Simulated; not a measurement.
**N on 1T-TiS2 monolayer: molecular dynamics**

The plan is to see how the atoms of the slab or sheet move when hot. The start is relaxed first. Runs: 40 steps of 15 fs under a Nosé-Hoover thermostat at 900 K; 60 steps of 1 fs under a Langevin thermostat at 1800 K. The slab cell is 2×2, 1 layer thick, and the adsorbate is set down on it by hand.

All numbers below are computed with an electronic-structure code (DFT PBE, plane waves, PAW, scalar-relativistic, no spin polarisation).

## Step 1: The system as given

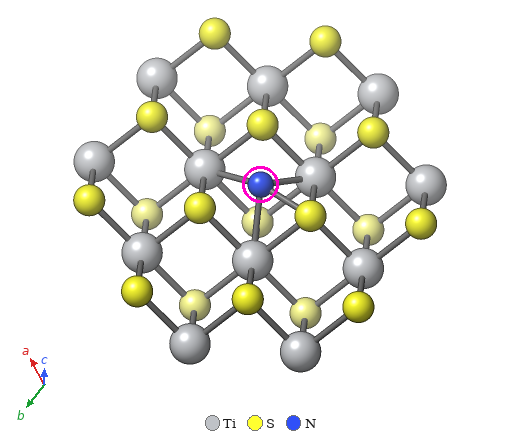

Start, viewed from above, slightly tilted; titanium light grey, sulfur yellow, nitrogen blue. Each atom of the cell is drawn once, at one copy chosen for all pictures, so bonds across the cell's faces may be missing, with copies of the slab's atoms added to fill out the patch; deeper layers are paler. Ringed: N13.

Coordinates:

```xyz
13
Lattice="6.8200 0.0000 0.0000 -3.4100 5.9063 0.0000 0.0000 0.0000 14.9000" Properties=species:S:1:pos:R:3 pbc="T T T"
Ti    0.0000    0.0000    2.4500
S     1.7050    0.9844    3.9000
S     0.0000    1.9688    1.0000
Ti   -1.7050    2.9531    2.4500
S     0.0000    3.9375    3.9000
S    -1.7050    4.9219    1.0000
Ti    3.4100    0.0000    2.4500
S     5.1150    0.9844    3.9000
S     3.4100    1.9688    1.0000
Ti    1.7050    2.9531    2.4500
S     3.4100    3.9375    3.9000
S     1.7050    4.9219    1.0000
N     3.3345    1.9020    3.8600
```

## Step 2: Preparing the start

Input file input.yaml:

```yaml
accuracy: low
crystal:
  lattice:
    - [6.82, 0.0, 0.0]
    - [-3.41, 5.906293, 0.0]
    - [0.0, 0.0, 14.9]
  atoms:
    - { symbol: Ti, position: [0.0, 0.0, 0.1644295] }
    - { symbol: S, position: [0.3333333, 0.1666667, 0.261745] }
    - { symbol: S, position: [0.1666667, 0.3333333, 0.0671141] }
    - { symbol: Ti, position: [0.0, 0.5, 0.1644295] }
    - { symbol: S, position: [0.3333333, 0.6666667, 0.261745] }
    - { symbol: S, position: [0.1666667, 0.8333333, 0.0671141] }
    - { symbol: Ti, position: [0.5, 0.0, 0.1644295] }
    - { symbol: S, position: [0.8333333, 0.1666667, 0.261745] }
    - { symbol: S, position: [0.6666667, 0.3333333, 0.0671141] }
    - { symbol: Ti, position: [0.5, 0.5, 0.1644295] }
    - { symbol: S, position: [0.8333333, 0.6666667, 0.261745] }
    - { symbol: S, position: [0.6666667, 0.8333333, 0.0671141] }
    - { symbol: "N", position: [0.6499437, 0.3220233, 0.2590604] }
basis:
  ecutwfc: 420.0
kpoints:
  mp_grid: { grid: [2, 2, 1] }
hamiltonian:
  xc: pbe
scf:
  occupations: { method: fermi_dirac, width: 0.05 }
  lower_state_search: "off"
relax:
  f_tol: 0.08
  max_steps: 25
  adjacent_minimum: "off"
```

On the command line:

```console
$ dft run input.yaml --threads 1 --pin off --max-ram 3072MiB --backend cpu --events-out ev --progress --plain --runs-dir out
```

Log, shortened:

```text
Warning: RAYON_NUM_THREADS=1 ignored (pool sized by the plan → 1); use --threads N
[...]
Pseudopotentials: kind: paw
Pseudopotential: Ti, paw, valence charge 12, recommended cutoff 420 eV (normal), Ti.paw
Pseudopotential: S, paw, valence charge 6, recommended cutoff 420 eV (normal), S.paw
Pseudopotential: N, paw, valence charge 5, recommended cutoff 420 eV (normal), N.paw
Functional definition: PBE
[...]
Crystal: 13 atoms, lattice volume = 600.186 Å³
Basis set: ecut = 420 eV, 11761 PW (Γ), exchange–correlation on 96×96×200 points (8 copies of the dense FFT grid, shifted against one another)
Bands: 64, of which v1, the nominal top of the filled ones, is band 51 counted from 1 (50 counted from 0)
Symmetry: 1 space group operations
[...]
relax step   7: F+E_penalty+E_count = -17611.91328912 eV  Δ(F+E_penalty+E_count) = -2.014e-1 eV  max|allowed force component| = 8.146e-1 eV/Å  Δτ_max = 0.0907 Å  (5 SCF iters, dr2 threshold 1.00e-4 eV, accepted)
[...]
relax step  10: F+E_penalty+E_count = -17612.17253507 eV  Δ(F+E_penalty+E_count) = -7.579e-2 eV  max|allowed force component| = 5.541e-1 eV/Å  Δτ_max = 0.1794 Å  (7 SCF iters, dr2 threshold 6.91e-5 eV, accepted)
[...]
relax step  12: F+E_penalty+E_count = -17612.39476466 eV  Δ(F+E_penalty+E_count) = -1.473e-1 eV  max|allowed force component| = 1.337e0 eV/Å  Δτ_max = 0.0937 Å  (7 SCF iters, dr2 threshold 1.00e-4 eV, accepted)
[...]
relax step  13: F+E_penalty+E_count = -17612.52749106 eV  Δ(F+E_penalty+E_count) = -1.327e-1 eV  max|allowed force component| = 1.910e0 eV/Å  Δτ_max = 0.1951 Å  (7 SCF iters, dr2 threshold 1.00e-4 eV, accepted)
[...]
```

## Step 3: The output, continued: start relaxed

The log, continued:

```text
relax step  14: F+E_penalty+E_count = -17612.68431875 eV  Δ(F+E_penalty+E_count) = -1.568e-1 eV  max|allowed force component| = 9.685e-1 eV/Å  Δτ_max = 0.1297 Å  (7 SCF iters, dr2 threshold 1.00e-4 eV, accepted)
preconditioner: auto → Resta (q_TF=auto, 2.027 Å⁻¹)  ε∞=4.1  [insulator: Δε(μ)=0.571 eV  Ē_g=7.131 eV  σ=0.050 eV  W_gap=0.99  n_scr=92 (ndim 8)  ℏωp=12.6 eV  f_vac=0.571  D(μ)=0.08/eV (n_scr^D=0)  ε∞_Penn≈4.1  vacuum switching on, ρ_ref=3.7e-3 e/Å³]
relax step  15: F+E_penalty+E_count = -17612.79451159 eV  Δ(F+E_penalty+E_count) = -1.102e-1 eV  max|allowed force component| = 9.247e-1 eV/Å  Δτ_max = 0.2000 Å  (7 SCF iters, dr2 threshold 1.00e-4 eV, accepted)
preconditioner: auto → Resta (q_TF=auto, 2.027 Å⁻¹)  ε∞=4.1  [insulator: Δε(μ)=0.513 eV  Ē_g=7.148 eV  σ=0.050 eV  W_gap=0.99  n_scr=92 (ndim 8)  ℏωp=12.6 eV  f_vac=0.571  D(μ)=0.18/eV (n_scr^D=0)  ε∞_Penn≈4.1  vacuum switching on, ρ_ref=3.7e-3 e/Å³]
relax step  16: F+E_penalty+E_count = -17612.86265689 eV  Δ(F+E_penalty+E_count) = -6.815e-2 eV  max|allowed force component| = 3.831e-1 eV/Å  Δτ_max = 0.1486 Å  (7 SCF iters, dr2 threshold 1.00e-4 eV, accepted)
preconditioner: auto → Resta (q_TF=auto, 2.027 Å⁻¹)  ε∞=4.1  [insulator: Δε(μ)=0.420 eV  Ē_g=7.119 eV  σ=0.050 eV  W_gap=0.97  n_scr=92 (ndim 8)  ℏωp=12.6 eV  f_vac=0.569  D(μ)=0.43/eV (n_scr^D=0)  ε∞_Penn≈4.1  vacuum switching on, ρ_ref=3.7e-3 e/Å³]
relax step  17: F+E_penalty+E_count = -17612.88896929 eV  Δ(F+E_penalty+E_count) = -2.631e-2 eV  max|allowed force component| = 3.045e-1 eV/Å  Δτ_max = 0.1632 Å  (7 SCF iters, dr2 threshold 2.52e-5 eV, accepted)
preconditioner: auto → Resta (q_TF=auto, 2.027 Å⁻¹)  ε∞=4.1  [insulator: Δε(μ)=0.475 eV  Ē_g=7.128 eV  σ=0.050 eV  W_gap=0.98  n_scr=92 (ndim 8)  ℏωp=12.6 eV  f_vac=0.571  D(μ)=0.23/eV (n_scr^D=0)  ε∞_Penn≈4.1  vacuum switching on, ρ_ref=3.7e-3 e/Å³]
relax step  18: F+E_penalty+E_count = -17612.91512776 eV  Δ(F+E_penalty+E_count) = -2.616e-2 eV  max|allowed force component| = 1.762e-1 eV/Å  Δτ_max = 0.1140 Å  (7 SCF iters, dr2 threshold 1.59e-5 eV, accepted)
preconditioner: auto → Resta (q_TF=auto, 2.027 Å⁻¹)  ε∞=4.1  [insulator: Δε(μ)=0.454 eV  Ē_g=7.126 eV  σ=0.050 eV  W_gap=0.98  n_scr=92 (ndim 8)  ℏωp=12.6 eV  f_vac=0.569  D(μ)=0.29/eV (n_scr^D=0)  ε∞_Penn≈4.1  vacuum switching on, ρ_ref=3.7e-3 e/Å³]
relax step  19: F+E_penalty+E_count = -17612.92066791 eV  Δ(F+E_penalty+E_count) = -5.540e-3 eV  max|allowed force component| = 1.332e-1 eV/Å  Δτ_max = 0.0639 Å  (7 SCF iters, dr2 threshold 1.04e-5 eV, accepted)
preconditioner: auto → Resta (q_TF=auto, 2.027 Å⁻¹)  ε∞=4.1  [insulator: Δε(μ)=0.475 eV  Ē_g=7.130 eV  σ=0.050 eV  W_gap=0.98  n_scr=92 (ndim 8)  ℏωp=12.6 eV  f_vac=0.570  D(μ)=0.22/eV (n_scr^D=0)  ε∞_Penn≈4.1  vacuum switching on, ρ_ref=3.7e-3 e/Å³]
relax step  20: F+E_penalty+E_count = -17612.92155500 eV  Δ(F+E_penalty+E_count) = -8.871e-4 eV  max|allowed force component| = 1.292e-1 eV/Å  Δτ_max = 0.0384 Å  (10 SCF iters, accepted)
preconditioner: auto → Resta (q_TF=auto, 2.027 Å⁻¹)  ε∞=4.1  [insulator: Δε(μ)=0.480 eV  Ē_g=7.135 eV  σ=0.050 eV  W_gap=0.98  n_scr=92 (ndim 8)  ℏωp=12.6 eV  f_vac=0.570  D(μ)=0.21/eV (n_scr^D=0)  ε∞_Penn≈4.1  vacuum switching on, ρ_ref=3.7e-3 e/Å³]
relax step  21: F+E_penalty+E_count = -17612.92473836 eV  Δ(F+E_penalty+E_count) = -3.183e-3 eV  max|allowed force component| = 6.137e-2 eV/Å  Δτ_max = 0.0219 Å  (6 SCF iters, dr2 threshold 9.54e-6 eV, accepted)
preconditioner: auto → Resta (q_TF=auto, 2.027 Å⁻¹)  ε∞=4.1  [insulator: Δε(μ)=0.477 eV  Ē_g=7.131 eV  σ=0.050 eV  W_gap=0.98  n_scr=92 (ndim 8)  ℏωp=12.6 eV  f_vac=0.570  D(μ)=0.22/eV (n_scr^D=0)  ε∞_Penn≈4.1  vacuum switching on, ρ_ref=3.7e-3 e/Å³]
relax step  22: F+E_penalty+E_count = -17612.92474058 eV  Δ(F+E_penalty+E_count) = -2.224e-6 eV  max|allowed force component| = 6.160e-2 eV/Å  Δτ_max = 0.0000 Å  (5 SCF iters, accepted)
NSCF: frozen V_eff on 4 k-points
[...]
the band table was solved once a step of the walk had ended and its energy, with any forces and stress, was formed, with the checks that follow a solve (1264 applications of the Hamiltonian). They found nothing against the state; the energy, forces and stress were not computed again (output.eigenvalues in the input reference)
SCF converged after 5 iterations
Free energy (F): -17612.924741 eV
Harris-Foulkes:  -17612.924741 eV  (|F-HF|=1.14e-8)
Internal energy: -17612.921407 eV  (E = F + TS)
E sigma→0 (E₀):  -17612.923074 eV
Entropy (-TS):   -0.003334 eV (-0.256 meV/atom)
Fermi energy:    -0.342105 eV
--- Per-component energies (eV) ---
  E_band       = -1679.098085
  E_kinetic    = 2073.201247
  E_local      = -34920.351700  (includes V_loc(G=0)·N_el)
  E_nonlocal   = 298.674114
  E_hartree    = 16434.831134
  E_xc         = -1228.652218
  E_vxc        = -1265.753809  (∫ρ·V_xc dr)
  E_paw        = -9115.216208  (= ΣΔE_a)
  E_vpaw       = -734.517617  (= ΣTr[D̂ρ^β])
  E_aug_tail   = 0.000585  (compensation charges beyond the density's cutoff)
  E_ewald      = 8844.591640
  E_smearing   = -0.003334  (= −TS)
  E_closure    = 0.000000  (closes the sum)
  Σ components = -17612.924741   (vs F -17612.924741, Δ=0.00e0)
--- Forces (eV/Å), atoms counted from 1 ---
  atom   1  Ti     0.01057483     0.01285830     0.00346323
  atom   2  S      0.00695464    -0.06160294     0.04366957
  atom   3  S      0.00300697     0.00251511     0.00497543
  atom   4  Ti    -0.00196029     0.02761838    -0.00258767
  atom   5  S     -0.00487727    -0.00073295    -0.00371805
  atom   6  S     -0.00085496    -0.01165277     0.00483598
  atom   7  Ti    -0.01736432     0.01218368    -0.00246063
  atom   8  S      0.00042763    -0.01196630     0.00719747
  atom   9  S     -0.00340896     0.00237058     0.00377988
  atom  10  Ti     0.01516361    -0.00202421    -0.02355772
  atom  11  S     -0.01143051     0.01036291    -0.00873777
  atom  12  S     -0.01054580    -0.00822732     0.00716712
  atom  13  N      0.01433344     0.02831930    -0.03404755
  max |Σ_I F_I| component: 2.18e-5 eV/Å
--- Band table (eV) ---
  k-point 0: bands = ["-57.9152", "-57.7959", "-57.7355", "-57.4746", "-34.2176", "-34.1923", "-34.1464", "-34.1182", "-34.0711", "-34.0448", "-34.0341", "-33.9972", "-33.8847", "-33.7897", "-33.7351", "-33.6831", "-18.5460", "-13.5337", "-12.5962", "-12.3442", "-12.2214", "-12.1591", "-12.0945", "-11.9223", "-11.3443", "-6.5553", "-6.3516", "-6.2014", "-5.3168", "-4.7698", "-4.7254", "-4.4514", "-4.0971", "-3.6346", "-3.3229", "-3.1968", "-3.0432", "-2.9619", "-2.8272", "-2.7547", "-2.5374", "-2.3336", "-2.1950", "-2.0088", "-1.9699", "-1.7792", "-1.6386", "-1.5532", "-1.3001", "-0.8014", "-0.5718", "0.1419", "0.3202", "0.3734", "0.6856", "1.0560", "1.2892", "1.4301", "1.4347", "1.6665", "1.7936", "1.9594", "2.0701", "2.7141"]
  k-point 1: bands = ["-57.9151", "-57.7958", "-57.7356", "-57.4747", "-34.2104", "-34.1752", "-34.1446", "-34.1123", "-34.0855", "-34.0483", "-34.0358", "-33.9985", "-33.8848", "-33.7985", "-33.7370", "-33.6850", "-18.5364", "-13.2025", "-12.9076", "-12.4376", "-12.3653", "-12.2056", "-12.1098", "-11.9813", "-11.1172", "-6.5794", "-6.0956", "-5.8320", "-4.5404", "-4.4160", "-4.3997", "-4.1526", "-3.9727", "-3.8525", "-3.8053", "-3.5428", "-3.4054", "-3.2102", "-3.1082", "-3.0361", "-2.8436", "-2.7436", "-2.5961", "-2.3440", "-2.1986", "-2.0238", "-1.6853", "-1.5398", "-1.2955", "-0.7159", "-0.0950", "0.3805", "0.5680", "0.7374", "0.9506", "1.1061", "1.3347", "1.3627", "1.4860", "1.6926", "1.8973", "1.9560", "2.1520", "2.4334"]
  k-point 2: bands = ["-57.9151", "-57.7957", "-57.7357", "-57.4747", "-34.1968", "-34.1857", "-34.1448", "-34.1260", "-34.0781", "-34.0436", "-34.0370", "-33.9964", "-33.8901", "-33.7930", "-33.7404", "-33.6840", "-18.5375", "-13.1869", "-12.8685", "-12.4757", "-12.3425", "-12.2267", "-12.1537", "-11.9618", "-11.1244", "-6.5199", "-6.0899", "-5.9540", "-4.5965", "-4.3957", "-4.3486", "-4.2341", "-3.9250", "-3.8084", "-3.6645", "-3.4054", "-3.3393", "-3.2083", "-3.1148", "-2.9339", "-2.8935", "-2.8120", "-2.7017", "-2.4107", "-2.1196", "-1.7746", "-1.6548", "-1.5157", "-1.3758", "-1.3110", "-0.0640", "0.1729", "0.6854", "0.9339", "1.0100", "1.2595", "1.3235", "1.3609", "1.5024", "1.5230", "1.5626", "1.8596", "2.1220", "2.4442"]
  k-point 3: bands = ["-57.9151", "-57.7959", "-57.7355", "-57.4747", "-34.2006", "-34.1727", "-34.1444", "-34.1403", "-34.0759", "-34.0443", "-34.0355", "-33.9991", "-33.8805", "-33.7961", "-33.7405", "-33.6861", "-18.5384", "-13.0958", "-12.8832", "-12.4471", "-12.3845", "-12.2848", "-12.1181", "-11.9810", "-11.2066", "-6.4277", "-6.1813", "-5.7912", "-4.5156", "-4.4330", "-4.3254", "-4.1795", "-4.0394", "-3.9618", "-3.7068", "-3.4474", "-3.2953", "-3.1186", "-3.0791", "-2.9634", "-2.8875", "-2.7306", "-2.4699", "-2.3471", "-2.2112", "-1.8914", "-1.8218", "-1.4147", "-1.3802", "-1.1097", "-0.7410", "0.2787", "0.6969", "0.9610", "1.0786", "1.2683", "1.3194", "1.3946", "1.5064", "1.5758", "1.8153", "1.9328", "2.0000", "2.4118"]
--- Relaxed structure (22 steps of the walk, 22 accepted, 0 SCFs on fresh bases) ---
  F+E_penalty+E_count = -17612.92474058 eV   max|allowed force component| = 6.160e-2 eV/Å
  atoms:
    - { symbol: Ti, position: [-0.0024857933675775912, 0.004175577549085271, 0.159721860974495] }
    - { symbol: S, position: [0.27970271902012905, 0.06203963554804989, 0.30289880506277583] }
    - { symbol: S, position: [0.184623875482033, 0.34306431258858483, 0.06313694117758857] }
    - { symbol: Ti, position: [0.05311318802925602, 0.5156894403865881, 0.1623344816246233] }
    - { symbol: S, position: [0.3610370339134243, 0.6695399908871129, 0.2554614172441821] }
    - { symbol: S, position: [0.20138603474371788, 0.8605093917142715, 0.07541318957941313] }
    - { symbol: Ti, position: [0.509490354097595, 0.03910316807367903, 0.18064877169236862] }
    - { symbol: S, position: [0.867243153409639, 0.18731001206218825, 0.2618889964650795] }
    - { symbol: S, position: [0.6956849786955087, 0.3387590832901936, 0.061692212757929556] }
    - { symbol: Ti, position: [0.5473587338236781, 0.509896182610829, 0.15075183229307335] }
    - { symbol: S, position: [0.8450212748452604, 0.6673396528745518, 0.25862284005538433] }
    - { symbol: S, position: [0.6924845897949041, 0.8647066970884285, 0.06854361379803084] }
    - { symbol: N, position: [0.4152835575124319, 0.2598901553264368, 0.23109983727505595] }
```

Run time: 2.3 min. Hardware: 1 thread of Arm Neoverse V2, shared host; peak memory 0.73 GiB.

The steps of the relaxation:

| step | energy from step 1 (eV/cell) | largest force component (eV/Å) |
| --- | --- | --- |
| 1 | 0.0000 | 1.3769 |
| 2 | -0.3242 | 0.8261 |
| 3 | -0.5435 | 1.0034 |
| 4 | -0.8847 | 1.3673 |
| 5 | -1.1505 | 1.7010 |
| 6 | -1.4079 | 0.9747 |
| 7 | -1.6093 | 0.8146 |
| 8 | -1.7397 | 0.5442 |
| 9 | -1.7928 | 0.3935 |
| 10 | -1.8686 | 0.5541 |
| 11 | -1.9435 | 0.8731 |
| 12 | -2.0908 | 1.3374 |
| 13 | -2.2236 | 1.9104 |
| 14 | -2.3804 | 0.9685 |
| 15 | -2.4906 | 0.9247 |
| 16 | -2.5587 | 0.3831 |
| 17 | -2.5850 | 0.3045 |
| 18 | -2.6112 | 0.1762 |
| 19 | -2.6167 | 0.1332 |
| 20 | -2.6176 | 0.1292 |
| 21 | -2.6208 | 0.0614 |
| 22 | -2.6208 | 0.0616 |

Step 1 is the start. Step 22 solves the same geometry again.

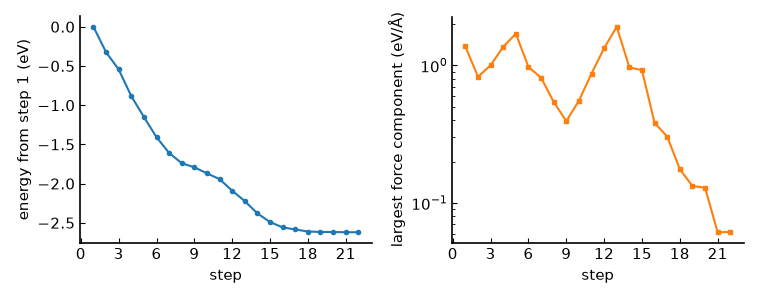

Energy and largest force along the relaxation.

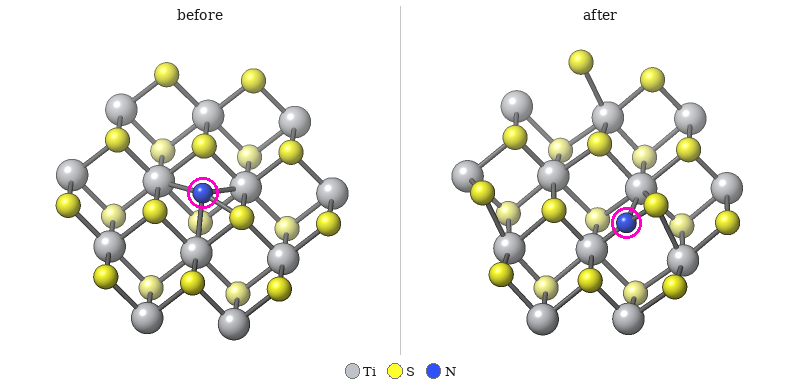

The structure before (left) and after (right), drawn at the same scale. Each atom of the cell is drawn once, at one copy chosen for all pictures, so bonds across the cell's faces may be missing, with copies of the slab's atoms added to fill out the patch; deeper layers are paler.

Largest move: N13, 1.50 Å.

[end of part 1 of 3]
